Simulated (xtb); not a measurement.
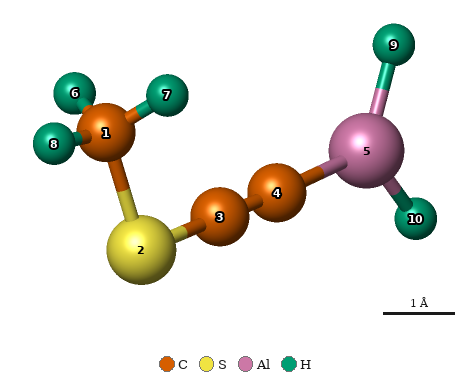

**Figure 1.** The structure (ball-and-stick view, seen at a tilt; atoms are numbered from 1 in the order of the input). Sticks mark near contacts.

Run report: C3H5AlS, frequency calculation (part 1 of 2)

The run: frequency calculation of C3H5AlS, SMILES CSC#[C][AlH2]. Method and program: GFN2-xTB (xtb 6.7.1).

The geometry was optimised with GFN2-xTB.

## The input (input.xyz)
```
10

C     -1.80817    -1.60939    -0.02425
S     -0.17248    -1.98403    -0.74737
C      0.58905    -0.51744    -0.41832
C      1.14394     0.54665    -0.18014
Al     1.97160     2.24952     0.22794
H     -2.24625    -0.76096    -0.54127
H     -1.69446    -1.39563     1.03424
H     -2.41784    -2.49595    -0.16792
H      1.25322     3.31775     1.09150
H      3.38139     2.64947    -0.27441
```

## File input.inp
```
$hess
   step=0.02
$end
```

Hardware: 1 thread of Intel Xeon (Sapphire Rapids), 64 GiB of memory available, shared host.

Launch command:
```bash
xtb input.xyz --input input.inp --gfn 2 --hess -c 0 > out.txt 2> xtb.err
```

## Output
```
* xtb version 6.7.1
   ID    Z sym.   atoms
    1    6 C      1, 3, 4
    2   16 S      2
    3   13 Al     5
    4    1 H      6-10

           -------------------------------------------------
          |                Calculation Setup                |
           -------------------------------------------------

          program call               : xtb input.xyz --input input.inp --gfn 2 --hess -c 0
          coordinate file            : input.xyz
          omp threads                :                     1

           -------------------------------------------------
          |                 G F N 2 - x T B                 |
           -------------------------------------------------

      * Hamiltonian:
        H0-scaling (s, p, d)           1.850000    2.230000    2.230000
        zeta-weighting                 0.500000
      * Dispersion:
        s8                             2.700000
        a1                             0.520000
        a2                             5.000000
        s9                             5.000000
      * Repulsion:
        kExp                           1.500000    1.000000
        rExp                           1.000000
      * Coulomb:
        alpha                          2.000000
        third order                    shell-resolved
        anisotropic                    true
        a3                             3.000000
        a5                             4.000000
        cn-shift                       1.200000
        cn-exp                         4.000000
        max-rad                        5.000000

          ...................................................
          :                      SETUP                      :
          :.................................................:
          :  # basis functions                  37          :
          :  # atomic orbitals                  35          :
          :  # shells                           17          :
          :  # electrons                        26          :
          :  max. iterations                   250          :
          :  Hamiltonian                  GFN2-xTB          :
          :  restarted?                      false          :
          :  GBSA solvation                  false          :
          :  PC potential                    false          :
          :  electronic temp.          300.0000000     K    :
          :  accuracy                    1.0000000          :
          :  -> integral cutoff          0.2500000E+02      :
          :  -> integral neglect         0.1000000E-07      :
          :  -> SCF convergence          0.1000000E-05 Eh   :
          :  -> wf. convergence          0.1000000E-03 e    :
          :  Broyden damping             0.4000000          :
          :  net charge                          0          :
          :  unpaired electrons                  0          :
          ...................................................

 iter      E             dE          RMSdq      gap      omega  full diag
   1    -13.2992156 -0.132992E+02  0.205E+01    2.88       0.0  T
   2    -13.3213541 -0.221385E-01  0.107E+01    3.40       1.0  T
   3    -13.0084417  0.312912E+00  0.956E+00    2.62       1.0  T
   4    -13.3619011 -0.353459E+00  0.218E+00    3.24       1.0  T
   5    -13.4020452 -0.401440E-01  0.880E-01    3.26       1.0  T
   6    -13.4056295 -0.358436E-02  0.414E-01    3.28       1.0  T
   7    -13.4057771 -0.147617E-03  0.144E-01    3.26       1.0  T
   8    -13.4058446 -0.674050E-04  0.778E-02    3.26       1.0  T
   9    -13.4058474 -0.286021E-05  0.325E-02    3.26       1.0  T
  10    -13.4058497 -0.232398E-05  0.683E-03    3.26       4.6  T
  11    -13.4058498 -0.415260E-07  0.406E-03    3.26       7.8  T
  12    -13.4058498 -0.350431E-07  0.148E-03    3.26      21.3  T
  13    -13.4058498 -0.129720E-08  0.440E-04    3.26      71.9  T
  14    -13.4058498 -0.295882E-09  0.134E-04    3.26     235.7  T

   *** convergence criteria satisfied after 14 iterations ***

         #    Occupation            Energy/Eh            Energy/eV
      -------------------------------------------------------------
         1        2.0000           -0.7221771             -19.6514
       ...           ...                  ...                  ...
         7        2.0000           -0.4982009             -13.5567
         8        2.0000           -0.4767936             -12.9742
         9        2.0000           -0.4446930             -12.1007
        10        2.0000           -0.4233978             -11.5212
        11        2.0000           -0.4166044             -11.3364
        12        2.0000           -0.4104968             -11.1702
        13        2.0000           -0.3694801             -10.0541 (HOMO)
        14                         -0.2496919              -6.7945 (LUMO)
        15                         -0.2262584              -6.1568
        16                         -0.2200466              -5.9878
        17                         -0.1892325              -5.1493
        18                         -0.1869647              -5.0876
       ...                                ...                  ...
        35                          1.1886769              32.3455
      -------------------------------------------------------------
                  HL-Gap            0.1197882 Eh            3.2596 eV
             Fermi-level           -0.3095860 Eh           -8.4243 eV

 SCC (total)                   0 d,  0 h,  0 min,  0.006 sec
 SCC setup                      ...        0 min,  0.000 sec (  1.087%)
 Dispersion                     ...        0 min,  0.000 sec (  0.606%)
 classical contributions        ...        0 min,  0.000 sec (  0.216%)
 integral evaluation            ...        0 min,  0.001 sec ( 14.630%)
 iterations                     ...        0 min,  0.003 sec ( 54.530%)
 molecular gradient             ...        0 min,  0.002 sec ( 27.786%)
 printout                       ...        0 min,  0.000 sec (  1.029%)

         :::::::::::::::::::::::::::::::::::::::::::::::::::::
         ::                     SUMMARY                     ::
         :::::::::::::::::::::::::::::::::::::::::::::::::::::
         :: total energy             -13.205826888209 Eh    ::
         :: gradient norm              0.000042392786 Eh/a0 ::
         :: HOMO-LUMO gap              3.259602574583 eV    ::
         ::.................................................::
         :: SCC energy               -13.405854474753 Eh    ::
         :: -> isotropic ES            0.026677855724 Eh    ::
         :: -> anisotropic ES          0.006848121002 Eh    ::
         :: -> anisotropic XC         -0.000908957865 Eh    ::
         :: -> dispersion             -0.005962261938 Eh    ::
         :: repulsion energy           0.200027586544 Eh    ::
         :: add. restraining           0.000000000000 Eh    ::
         :: total charge               0.000000000000 e     ::
         :::::::::::::::::::::::::::::::::::::::::::::::::::::

           -------------------------------------------------
          |                Numerical Hessian                |
           -------------------------------------------------
step length          :   0.02000
SCC accuracy         :   0.30000
Hessian scale factor :   1.00000
frozen atoms in %    :   0.00000    0
RMS gradient         :   0.00004
estimated CPU  time      0.00 min

writing file <hessian>.

 projected vibrational frequencies (cm⁻¹)
eigval :       -0.00    -0.00     0.00     0.00     0.00     0.00
eigval :      -35.05    65.70    83.17   112.09   158.87   310.20
eigval :      367.12   416.75   454.71   658.19   707.70   782.67
eigval :      850.49   938.94   954.58  1313.33  1441.53  1444.84
eigval :     1762.42  1775.31  2121.15  3036.28  3042.68  3059.25
           -------------------------------------------------
          |                Property Printout                |
           -------------------------------------------------

    * Orbital Energies and Occupations

         #    Occupation            Energy/Eh            Energy/eV
      -------------------------------------------------------------
         1        2.0000           -0.7221770             -19.6514
         2        2.0000           -0.6180769             -16.8187
         3        2.0000           -0.6105876             -16.6149
         4        2.0000           -0.5332237             -14.5098
         5        2.0000           -0.5133219             -13.9682
         6        2.0000           -0.5117369             -13.9251
         7        2.0000           -0.4982009             -13.5567
         8        2.0000           -0.4767936             -12.9742
         9        2.0000           -0.4446930             -12.1007
        10        2.0000           -0.4233980             -11.5212
        11        2.0000           -0.4166048             -11.3364
        12        2.0000           -0.4104969             -11.1702
        13        2.0000           -0.3694802             -10.0541 (HOMO)
        14                         -0.2496921              -6.7945 (LUMO)
        15                         -0.2262586              -6.1568
        16                         -0.2200471              -5.9878
        17                         -0.1892325              -5.1493
        18                         -0.1869648              -5.0876
        19                         -0.1783965              -4.8544
        20                         -0.1329969              -3.6190
        21                         -0.1282194              -3.4890
        22                         -0.0650799              -1.7709
        23                         -0.0264517              -0.7198
        24                          0.0009882               0.0269
       ...                                ...                  ...
        35                          1.1886768              32.3455
      -------------------------------------------------------------
                  HL-Gap            0.1197881 Eh            3.2596 eV
             Fermi-level           -0.3095861 Eh           -8.4243 eV

     #   Z          covCN         q      C6AA      α(0)
     1   6 C        3.744    -0.054    21.624     6.634
     2  16 S        1.951    -0.094   144.956    20.264
     3   6 C        1.959     0.033    30.217     8.877
     4   6 C        1.830    -0.156    35.630     9.644
     5  13 Al       2.606     0.376    93.961    19.812
     6   1 H        0.925     0.059     2.214     2.327
     7   1 H        0.925     0.059     2.207     2.323
     8   1 H        0.925     0.060     2.204     2.322
     9   1 H        0.881    -0.144     7.434     4.268
    10   1 H        0.881    -0.138     7.149     4.186

 Mol. C6AA /au·bohr⁶  :       2243.781791
 Mol. C8AA /au·bohr⁸  :      88494.144149
 Mol. α(0) /au        :         80.655873

Wiberg/Mayer (AO) data.
largest (>0.10) Wiberg bond orders for each atom
```

Cost: the xtb run behind this (10 atoms in its input) took 0.33 s on one thread of Intel Xeon Platinum 8488C (Sapphire Rapids). The machine was shared with other jobs, which can slow a run.
